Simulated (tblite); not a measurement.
# CH$_{8}$B$_{2}$GeO: geometry relaxation (part 1 of 2)

CH$_{8}$B$_{2}$GeO, computed with GFN2-xTB geometry optimisation, gas phase (tblite 0.8.0).

It belongs to a series of runs on one base structure; here: H on B replaced by OGeH3.

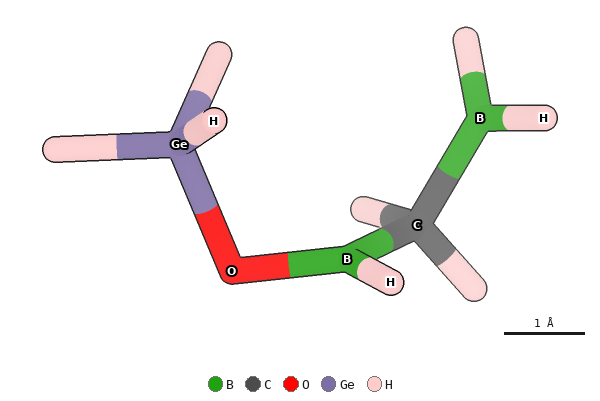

Figure 1. The structure as given in the input (stick view, seen at a tilt). Sticks mark near contacts. Bond lengths as drawn: B–C 1.59 to 1.60 Å, B–H 1.18 to 1.19 Å, B–O 1.46 Å, C–H 1.10 to 1.11 Å, Ge–H 1.55 Å and Ge–O 1.81 Å.

Input file:
```
{"job": {"kind": "relax", "xc": "GFN2-xTB", "basis": "xTB"}, "charge": 0, "multiplicity": 1}
B     -1.833000    -0.157200     1.091700
C     -1.344000     0.132200    -0.396600
B      0.041000     0.929600    -0.345000
O      1.228300     0.393100    -0.993800
Ge     2.104000    -0.479900     0.325500
H     -1.970600    -1.266200     1.471300
H     -2.096500     0.747600     1.812500
H     -2.096100     0.728400    -0.923800
H     -1.184000    -0.840500    -0.913200
H      0.059700     2.015200     0.129700
H      3.411500    -1.078000    -0.258000
H      1.221600    -1.632400     0.873600
H      2.453800     0.508600     1.472500
```

The first line tells a small driver script what to run in tblite; the rest is the geometry in Å.

Launch command:
```bash
OMP_NUM_THREADS=1 python <driver script> task.json out
```

Log:
```
step      E/eV     max force
  0    -399.90567    2.779
  1    -400.06783    1.878
  2    -400.19994    1.650
  3    -400.25132    0.764
  4    -400.28551    0.393
  5    -400.29630    0.369
  6    -400.34193    0.450
  7    -400.35979    0.453
  8    -400.38683    0.371
  9    -400.40618    0.466
 10    -400.43047    0.429
 11    -400.45146    0.486
 12    -400.47483    0.518
 13    -400.50490    0.465
 14    -400.54571    0.544
 15    -400.58470    0.516
 16    -400.61154    0.492
 17    -400.63207    0.260
 18    -400.64614    0.434
 19    -400.65522    0.482
 20    -400.66515    0.270
 21    -400.67262    0.162
 22    -400.67744    0.196
 23    -400.68419    0.242
 24    -400.68958    0.201
 25    -400.69360    0.114
 26    -400.69603    0.100
 27    -400.69760    0.119
 28    -400.69902    0.091
 29    -400.70068    0.112
 30    -400.70266    0.108
 31    -400.70508    0.165
 32    -400.70798    0.193
 33    -400.71105    0.147
 34    -400.71408    0.187
 35    -400.71715    0.156
 36    -400.72082    0.226
 37    -400.72527    0.247
 38    -400.72997    0.203
 39    -400.73383    0.216
 40    -400.73657    0.121
 41    -400.73814    0.173
 42    -400.73962    0.120
 43    -400.74172    0.150
 44    -400.74410    0.143
 45    -400.74574    0.093
 46    -400.74670    0.088
 47    -400.74757    0.093
 48    -400.74885    0.121
 49    -400.75038    0.123
 50    -400.75181    0.098
 51    -400.75274    0.106
 52    -400.75402    0.101
 53    -400.75583    0.149
 54    -400.75796    0.139
 55    -400.75962    0.091
 56    -400.76067    0.085
 57    -400.76158    0.082
 58    -400.76281    0.126
 59    -400.76414    0.126
 60    -400.76521    0.089
 61    -400.76596    0.080
 62    -400.76661    0.076
 63    -400.76727    0.061
 64    -400.76771    0.040
 65    -400.76806    0.055
 66    -400.76845    0.067
 67    -400.76880    0.048
 68    -400.76900    0.031
 69    -400.76909    0.022
 70    -400.76918    0.034
 71    -400.76935    0.050
 72    -400.76968    0.068
 73    -400.77016    0.086
 74    -400.77062    0.069
 75    -400.77091    0.043
 76    -400.77109    0.040
 77    -400.77132    0.041
 78    -400.77174    0.080
 79    -400.77240    0.111
 80    -400.77310    0.106
 81    -400.77355    0.066
 82    -400.77372    0.029
 83    -400.77381    0.035
 84    -400.77392    0.034
 85    -400.77407    0.031
 86    -400.77421    0.029
 87    -400.77428    0.016
 88    -400.77432    0.018
 89    -400.77435    0.017
 90    -400.77441    0.024
 91    -400.77450    0.030
 92    -400.77462    0.026
 93    -400.77474    0.023
 94    -400.77483    0.022
 95    -400.77492    0.027
 96    -400.77504    0.035
 97    -400.77520    0.028
 98    -400.77534    0.027
 99    -400.77543    0.027
100    -400.77552    0.033
101    -400.77567    0.038
102    -400.77586    0.034
103    -400.77603    0.029
104    -400.77611    0.020
105    -400.77615    0.021
106    -400.77620    0.026
107    -400.77628    0.030
108    -400.77639    0.032
109    -400.77646    0.019
110    -400.77649    0.009
```

Trajectory as extended XYZ (Å, eV, eV/Å), 36 of the 111 frames kept, from step=0 to step=110:
```
13
Properties=species:S:1:pos:R:3:forces:R:3 step=0 energy=-399.90567
B    -1.8330   -0.1572    1.0917   -0.0820   0.3050  -0.2540
C    -1.3440    0.1322   -0.3966    0.5270  -0.8820   0.4250
B     0.0410    0.9296   -0.3450    0.8190  -0.2810  -1.4410
O     1.2283    0.3931   -0.9938   -1.4010   0.1940   2.3920
Ge    2.1040   -0.4799    0.3255    0.2110  -0.1000  -0.1590
H    -1.9706   -1.2662    1.4713    0.1240   0.2540  -0.0470
H    -2.0965    0.7476    1.8125    0.0810  -0.3000  -0.2330
H    -2.0961    0.7284   -0.9238    0.2590  -0.0920   0.1320
H    -1.1840   -0.8405   -0.9132   -0.2730   0.7000  -0.0080
H     0.0597    2.0152    0.1297    0.1970  -0.2500  -0.1510
H     3.4115   -1.0780   -0.2580   -0.5570   0.3460  -0.0160
H     1.2216   -1.6324    0.8736    0.2530   0.4400  -0.2110
H     2.4538    0.5086    1.4725   -0.1570  -0.3340  -0.4290
13
Properties=species:S:1:pos:R:3:forces:R:3 step=3 energy=-400.25132
B    -1.8354   -0.1479    1.0766    0.0540  -0.0910   0.0030
C    -1.3223    0.1092   -0.3772   -0.0470   0.2170  -0.1730
B     0.0460    0.9346   -0.4039   -0.6570   0.2340   0.3120
O     1.1822    0.3841   -0.8622    0.4360  -0.3980   0.3390
Ge    2.1159   -0.4888    0.3270    0.0740  -0.1510   0.3370
H    -1.9621   -1.2484    1.4685    0.0670   0.0660  -0.0050
H    -2.0927    0.7345    1.7991   -0.0140   0.0750  -0.0590
H    -2.0689    0.7161   -0.9074    0.1540  -0.0270   0.1630
H    -1.1986   -0.8179   -0.9234   -0.0160  -0.1960  -0.2090
H     0.0716    1.9967    0.1127   -0.0020   0.1170  -0.2450
H     3.3772   -1.0544   -0.2661   -0.1300   0.1740  -0.2900
H     1.2385   -1.6035    0.8592    0.0890   0.1090  -0.0530
H     2.4442    0.4862    1.4438   -0.0070  -0.1280  -0.1220
13
Properties=species:S:1:pos:R:3:forces:R:3 step=6 energy=-400.34193
B    -1.8227   -0.1497    1.0687   -0.0210   0.0310  -0.0700
C    -1.3267    0.1004   -0.3983   -0.1000  -0.0730   0.1650
B     0.0148    0.9381   -0.3777    0.4150  -0.0700  -0.0550
O     1.1808    0.3478   -0.7594   -0.2560   0.1370   0.2470
Ge    2.1414   -0.5231    0.3853    0.0430   0.0260  -0.3170
H    -1.9464   -1.2428    1.4699    0.0800  -0.0130   0.0370
H    -2.0938    0.7456    1.7808    0.0470  -0.0490  -0.1470
H    -2.0648    0.7288   -0.8894   -0.1230   0.0380  -0.0940
H    -1.2045   -0.8312   -0.9582   -0.0450   0.1840  -0.0080
H     0.0654    2.0355    0.0597   -0.1530  -0.0150  -0.2130
H     3.3514   -1.0172   -0.3324    0.0040   0.0430  -0.1650
H     1.2496   -1.5992    0.8603   -0.0950  -0.3670   0.2430
H     2.4511    0.4674    1.4372    0.2040   0.1300   0.3790
13
Properties=species:S:1:pos:R:3:forces:R:3 step=9 energy=-400.40618
B    -1.8121   -0.1532    1.0553   -0.1190  -0.0800   0.0120
C    -1.3461    0.0925   -0.4104    0.0230   0.2440   0.0350
B     0.0134    0.9354   -0.3434   -0.3850   0.1680  -0.2010
O     1.1620    0.3258   -0.6399    0.1690   0.1090  -0.0590
Ge    2.1737   -0.5604    0.4241   -0.0820   0.0370   0.0130
H    -1.9179   -1.2415    1.4775    0.1040   0.0080   0.0490
H    -2.0900    0.7560    1.7436    0.0260  -0.0420  -0.0580
H    -2.0793    0.7488   -0.8840    0.0340  -0.1120  -0.0870
H    -1.2154   -0.8246   -0.9962   -0.0750   0.2680   0.0910
H     0.0351    2.0814   -0.0277   -0.1340  -0.1950  -0.1330
H     3.3292   -0.9734   -0.4309   -0.0040  -0.0290   0.0160
H     1.2535   -1.6462    0.8964    0.2330  -0.1690   0.1720
H     2.4895    0.4598    1.4821    0.2090  -0.2060   0.1490
13
Properties=species:S:1:pos:R:3:forces:R:3 step=13 energy=-400.50490
B    -1.8262   -0.1703    1.0361    0.0910   0.1420   0.0220
C    -1.3817    0.1307   -0.4205   -0.2190  -0.2120  -0.1520
B    -0.0422    0.9584   -0.3654    0.3460  -0.0260   0.0170
O     1.1434    0.3523   -0.4713   -0.1190   0.1450   0.0640
Ge    2.2031   -0.6048    0.4787   -0.0160   0.0480  -0.0140
H    -1.8433   -1.2440    1.5032    0.0510   0.0100  -0.0640
H    -2.0846    0.7627    1.6842   -0.1660   0.0240   0.2530
H    -2.1115    0.7626   -0.9084   -0.2420   0.2060  -0.0420
H    -1.2489   -0.7501   -1.0309    0.0560  -0.3570  -0.1290
H    -0.0549    2.1137   -0.1977   -0.0570   0.3120  -0.0780
H     3.2837   -0.9183   -0.5529   -0.2090  -0.0420   0.3830
H     1.3445   -1.7639    1.0012    0.4050   0.1670  -0.0720
H     2.6143    0.3715    1.5902    0.0780  -0.4180  -0.1890
13
Properties=species:S:1:pos:R:3:forces:R:3 step=16 energy=-400.61154
B    -1.8317   -0.1647    1.0254    0.1500   0.1640  -0.0520
C    -1.4352    0.1504   -0.4539    0.0560  -0.1240  -0.0300
B    -0.0780    0.9892   -0.4035    0.1610   0.0530   0.2960
O     1.1248    0.4122   -0.3419   -0.1950   0.0490   0.2910
Ge    2.2116   -0.6258    0.5230   -0.0930   0.1580  -0.4570
H    -1.7689   -1.2401    1.5134    0.0300   0.2480  -0.2050
H    -2.1101    0.7661    1.6845   -0.1310  -0.1540   0.1060
H    -2.1697    0.7927   -0.9401   -0.0380  -0.0740   0.0770
H    -1.2740   -0.7306   -1.0674   -0.0960  -0.1830  -0.0350
H    -0.1407    2.1685   -0.3487    0.0970  -0.0350  -0.1670
H     3.2110   -0.8905   -0.5657    0.0150  -0.1020   0.1490
H     1.5154   -1.8309    1.0777   -0.0660  -0.1090  -0.0710
H     2.7411    0.2040    1.6437    0.1110   0.1080   0.1000
13
Properties=species:S:1:pos:R:3:forces:R:3 step=19 energy=-400.65522
B    -1.8113   -0.1420    1.0109   -0.0250   0.0090  -0.0020
C    -1.4417    0.1404   -0.4733    0.0610   0.1990  -0.0480
B    -0.0862    1.0068   -0.3806   -0.4760  -0.0610  -0.0400
O     1.0878    0.4304   -0.2174    0.1840   0.1470   0.0470
Ge    2.2118   -0.6248    0.5106   -0.0300  -0.0490   0.4450
H    -1.7348   -1.2050    1.4901    0.0930  -0.0980  -0.0250
H    -2.1364    0.7510    1.6931   -0.0710   0.0450   0.0150
H    -2.1859    0.7919   -0.9328    0.0160  -0.1200  -0.0620
H    -1.2980   -0.7487   -1.0928   -0.0310   0.1080   0.1520
H    -0.1514    2.1859   -0.4335    0.0980  -0.0680  -0.0510
H     3.1804   -0.8823   -0.5735    0.2100  -0.0990  -0.2270
H     1.5674   -1.8569    1.0857   -0.0780  -0.0610  -0.1370
H     2.7940    0.1536    1.6599    0.0510   0.0490  -0.0690
13
Properties=species:S:1:pos:R:3:forces:R:3 step=22 energy=-400.67744
B    -1.8091   -0.1372    1.0046   -0.0480  -0.0030   0.0630
C    -1.4471    0.1531   -0.4810   -0.1520  -0.0490   0.0630
B    -0.1105    1.0098   -0.3784    0.1930  -0.0310  -0.0040
O     1.0734    0.4584   -0.1448    0.0770   0.0640   0.0850
Ge    2.2170   -0.6324    0.5365    0.0150   0.0010  -0.0360
H    -1.7051   -1.2001    1.4824    0.0820  -0.0570  -0.0330
H    -2.1504    0.7500    1.6880   -0.0670   0.0170   0.0070
H    -2.1975    0.7864   -0.9410   -0.1000   0.0500  -0.1130
H    -1.3120   -0.7360   -1.0938    0.0500  -0.0390   0.0680
H    -0.1571    2.1826   -0.4888    0.0490   0.0170  -0.0320
H     3.1723   -0.8778   -0.6022   -0.0810  -0.0140   0.1120
H     1.5884   -1.8873    1.0901   -0.0630  -0.0040  -0.1340
H     2.8332    0.1310    1.6748    0.0440   0.0510  -0.0460
13
Properties=species:S:1:pos:R:3:forces:R:3 step=25 energy=-400.69360
B    -1.8119   -0.1269    1.0096   -0.0840  -0.0500   0.0110
C    -1.4656    0.1593   -0.4807    0.0250   0.0060   0.0460
B    -0.1128    1.0092   -0.3729    0.0980   0.0460  -0.0360
O     1.0756    0.4988   -0.0801   -0.0040  -0.0820   0.0160
Ge    2.2149   -0.6300    0.5495    0.0410  -0.0390  -0.0710
H    -1.6680   -1.1981    1.4612    0.0680   0.0080   0.0530
H    -2.1827    0.7459    1.6988   -0.0370  -0.0380  -0.0220
H    -2.2186    0.7798   -0.9634    0.0620   0.0070  -0.0180
H    -1.3176   -0.7416   -1.0747    0.0270  -0.0010   0.0460
H    -0.1410    2.1755   -0.5315   -0.0480   0.0750  -0.0450
H     3.1622   -0.8904   -0.5912   -0.0780   0.0360   0.0380
H     1.5920   -1.9042    1.0548   -0.0870   0.0110  -0.0390
H     2.8690    0.1232    1.6672    0.0190   0.0210   0.0230
13
Properties=species:S:1:pos:R:3:forces:R:3 step=28 energy=-400.69902
B    -1.8217   -0.1327    1.0119    0.0190   0.0000  -0.0190
C    -1.4638    0.1606   -0.4735    0.0790   0.0270  -0.0240
B    -0.1022    1.0111   -0.3732   -0.0630   0.0150   0.0160
O     1.0771    0.4927   -0.0643   -0.0300   0.0160  -0.0630
Ge    2.2211   -0.6361    0.5508   -0.0560   0.0290   0.0540
H    -1.6547   -1.2000    1.4649    0.0320   0.0130   0.0560
H    -2.1923    0.7428    1.6948   -0.0800  -0.0360   0.0260
H    -2.2115    0.7792   -0.9684    0.0670   0.0030   0.0190
H    -1.3128   -0.7417   -1.0644    0.0420  -0.0050   0.0230
H    -0.1375    2.1794   -0.5407    0.0020  -0.0120  -0.0380
H     3.1538   -0.8861   -0.5937    0.0070   0.0030  -0.0400
H     1.5696   -1.9030    1.0379   -0.0280   0.0130  -0.0070
H     2.8707    0.1342    1.6642    0.0080  -0.0650  -0.0030
13
Properties=species:S:1:pos:R:3:forces:R:3 step=31 energy=-400.70508
B    -1.8299   -0.1360    1.0110    0.1020   0.0450   0.0650
C    -1.4519    0.1683   -0.4704   -0.1200  -0.0920   0.0670
B    -0.1020    1.0220   -0.3757   -0.0080  -0.0010   0.0230
O     1.0682    0.5020   -0.0414    0.1050   0.0520  -0.0370
Ge    2.2140   -0.6356    0.5585   -0.0670   0.0180  -0.0350
H    -1.6202   -1.1937    1.4780   -0.0070   0.0660  -0.0150
H    -2.2296    0.7262    1.6989   -0.0770  -0.0650  -0.0390
H    -2.1958    0.7794   -0.9759   -0.0160   0.0200   0.0010
H    -1.3013   -0.7421   -1.0472    0.0910  -0.0050  -0.0350
H    -0.1395    2.1845   -0.5786    0.0400  -0.0140  -0.0090
H     3.1361   -0.8819   -0.5969    0.0020   0.0080  -0.0400
H     1.5553   -1.9071    1.0199   -0.0250   0.0140   0.0290
H     2.8923    0.1144    1.6662   -0.0210  -0.0480   0.0250
13
Properties=species:S:1:pos:R:3:forces:R:3 step=35 energy=-400.71715
B    -1.8246   -0.1334    1.0281   -0.0320  -0.0110  -0.0070
C    -1.4474    0.1667   -0.4496    0.1140   0.0590  -0.0330
B    -0.0999    1.0370   -0.3750    0.0700  -0.0050  -0.0150
O     1.0834    0.5376   -0.0518   -0.0010   0.0860   0.0280
Ge    2.1883   -0.6313    0.5571    0.1100  -0.0830  -0.0590
H    -1.5626   -1.1720    1.5034    0.0580  -0.0140   0.0250
H    -2.3218    0.6819    1.7033   -0.0520   0.0520  -0.0290
H    -2.1696    0.7781   -0.9880   -0.0790  -0.1160   0.0690
H    -1.2510   -0.7453   -1.0142   -0.0070   0.0530  -0.0180
H    -0.1309    2.1902   -0.6289   -0.0220  -0.0240   0.0230
H     3.1133   -0.8812   -0.5988   -0.0140  -0.0020  -0.0230
H     1.5071   -1.9022    0.9895   -0.0290   0.0460   0.0460
H     2.9114    0.0745    1.6715   -0.1150  -0.0420  -0.0080
13
Properties=species:S:1:pos:R:3:forces:R:3 step=38 energy=-400.72997
B    -1.8207   -0.1347    1.0482   -0.0640  -0.0340  -0.0510
C    -1.4203    0.1675   -0.4223    0.1240   0.0860  -0.0760
B    -0.0817    1.0529   -0.3766    0.1350  -0.0050   0.0260
O     1.1116    0.5761   -0.0531   -0.0150   0.0280   0.0400
Ge    2.1832   -0.6493    0.5402   -0.1590   0.1120   0.0580
H    -1.4940   -1.1462    1.5430    0.0570   0.0120   0.0550
H    -2.4287    0.6392    1.6849    0.0260   0.0100  -0.0550
H    -2.1481    0.7528   -0.9779   -0.1320  -0.0510   0.0550
H    -1.1886   -0.7336   -0.9892   -0.0190  -0.0540   0.0300
H    -0.1237    2.1937   -0.6728   -0.0200   0.0250   0.0330
H     3.0863   -0.8708   -0.6276    0.0700  -0.0890  -0.0570
H     1.4288   -1.8804    0.9710    0.0590   0.0290  -0.0190
H     2.8914    0.0334    1.6787   -0.0600  -0.0670  -0.0380
13
Properties=species:S:1:pos:R:3:forces:R:3 step=41 energy=-400.73814
B    -1.8220   -0.1341    1.0498    0.0190  -0.0240   0.0030
C    -1.4011    0.1761   -0.4192   -0.0800  -0.0600   0.0170
B    -0.0687    1.0658   -0.3794   -0.0580   0.0590  -0.0250
O     1.1224    0.6091   -0.0299    0.0120   0.0070   0.0010
Ge    2.1680   -0.6466    0.5328   -0.0030   0.0240  -0.0040
H    -1.4498   -1.1264    1.5606    0.0010   0.0860   0.0260
H    -2.4787    0.6188    1.6723    0.0940  -0.0730  -0.1250
H    -2.1596    0.7312   -0.9679    0.0050   0.0050   0.0180
H    -1.1680   -0.7322   -0.9771    0.0150  -0.0170   0.0500
H    -0.1249    2.1976   -0.7014    0.0180   0.0690   0.0370
H     3.0750   -0.8782   -0.6392   -0.0140  -0.0550   0.0210
H     1.4166   -1.8729    0.9643   -0.0150  -0.0340  -0.0400
H     2.8863   -0.0076    1.6808    0.0070   0.0120   0.0220
13
Properties=species:S:1:pos:R:3:forces:R:3 step=44 energy=-400.74410
B    -1.8192   -0.1410    1.0536    0.0490   0.0270   0.0240
C    -1.3904    0.1737   -0.4073    0.0770   0.0390  -0.0340
B    -0.0629    1.0831   -0.3835   -0.0900   0.0140  -0.0020
O     1.1353    0.6367   -0.0401   -0.0690   0.0340  -0.0110
Ge    2.1489   -0.6399    0.5245    0.0810  -0.1180  -0.0030
H    -1.4091   -1.0995    1.5900    0.0320  -0.0080   0.0430
H    -2.5208    0.5856    1.6463    0.0060   0.0150  -0.0260
H    -2.1551    0.7164   -0.9599    0.0130  -0.0440  -0.0230
H    -1.1338   -0.7386   -0.9474   -0.0070   0.0090  -0.0260
H    -0.1173    2.2149   -0.7110   -0.0410   0.0170   0.0380
H     3.0648   -0.8959   -0.6397   -0.0390  -0.0220   0.0430
H     1.3788   -1.8642    0.9383   -0.0100   0.0100  -0.0410
H     2.8764   -0.0308    1.6828   -0.0040   0.0270   0.0180
13
Properties=species:S:1:pos:R:3:forces:R:3 step=47 energy=-400.74757
B    -1.8090   -0.1446    1.0610    0.0520   0.0470   0.0180
C    -1.3680    0.1734   -0.3967   -0.0210  -0.0130  -0.0110
B    -0.0596    1.1012   -0.3853    0.0340   0.0030   0.0140
O     1.1441    0.6617   -0.0486    0.0290  -0.0460   0.0230
Ge    2.1374   -0.6460    0.5143   -0.0570   0.0430   0.0190
H    -1.3644   -1.0716    1.6264    0.0250   0.0090   0.0180
H    -2.5672    0.5532    1.6158    0.0070   0.0180   0.0180
H    -2.1458    0.6937   -0.9510    0.0020  -0.0390  -0.0670
H    -1.0960   -0.7424   -0.9239    0.0100   0.0250  -0.0430
H    -0.1143    2.2328   -0.7150   -0.0820  -0.0030   0.0430
H     3.0505   -0.9121   -0.6436    0.0070  -0.0220  -0.0010
H     1.3303   -1.8493    0.9081   -0.0060  -0.0220  -0.0250
H     2.8575   -0.0497    1.6849    0.0000   0.0010  -0.0060
13
Properties=species:S:1:pos:R:3:forces:R:3 step=50 energy=-400.75181
B    -1.7861   -0.1362    1.0646   -0.0680  -0.0100  -0.0270
C    -1.3612    0.1712   -0.4026   -0.0450  -0.0750   0.0180
B    -0.0609    1.1077   -0.3815    0.0050  -0.0240  -0.0080
O     1.1453    0.6629   -0.0595    0.0260   0.0100   0.0150
Ge    2.1286   -0.6464    0.5128   -0.0190   0.0400  -0.0080
H    -1.3493   -1.0602    1.6457    0.0530   0.0720  -0.0410
H    -2.5632    0.5546    1.6023    0.0330   0.0350   0.0450
H    -2.1484    0.6729   -0.9618    0.0290   0.0060  -0.0080
H    -1.0857   -0.7437   -0.9280    0.0510  -0.0120  -0.0200
H    -0.1337    2.2452   -0.6835   -0.0350   0.0070   0.0350
H     3.0505   -0.9348   -0.6328    0.0170   0.0130  -0.0150
H     1.3162   -1.8487    0.8869   -0.0340  -0.0410   0.0220
H     2.8436   -0.0440    1.6841   -0.0120  -0.0220  -0.0080
13
Properties=species:S:1:pos:R:3:forces:R:3 step=53 energy=-400.75583
B    -1.7777   -0.1301    1.0656   -0.0670  -0.0270  -0.0100
C    -1.3573    0.1586   -0.4039    0.0750   0.0530  -0.0530
B    -0.0609    1.1119   -0.3797   -0.0770  -0.0180   0.0320
O     1.1522    0.6722   -0.0732   -0.0970   0.0870  -0.0240
Ge    2.1142   -0.6436    0.5069    0.0400  -0.1430  -0.0080
H    -1.3188   -1.0332    1.6615    0.0470   0.0530  -0.0290
H    -2.5647    0.5564    1.5970    0.0510   0.0220   0.0150
H    -2.1433    0.6529   -0.9719    0.0270   0.0010  -0.0010
H    -1.0598   -0.7472   -0.9328    0.0150  -0.0520   0.0310
H    -0.1587    2.2571   -0.6522    0.0110  -0.0530   0.0270
H     3.0505   -0.9519   -0.6268   -0.0140   0.0420   0.0090
H     1.2931   -1.8509    0.8721    0.0020   0.0460   0.0050
H     2.8267   -0.0516    1.6838   -0.0120  -0.0120   0.0060
```

Time and hardware: the GFN2-xTB geometry optimisation behind this (13 atoms in its input) took 0.91 s on one thread of Arm Neoverse N1, with a peak memory of 0.18 GiB. The host was shared with other jobs, which can slow a run.
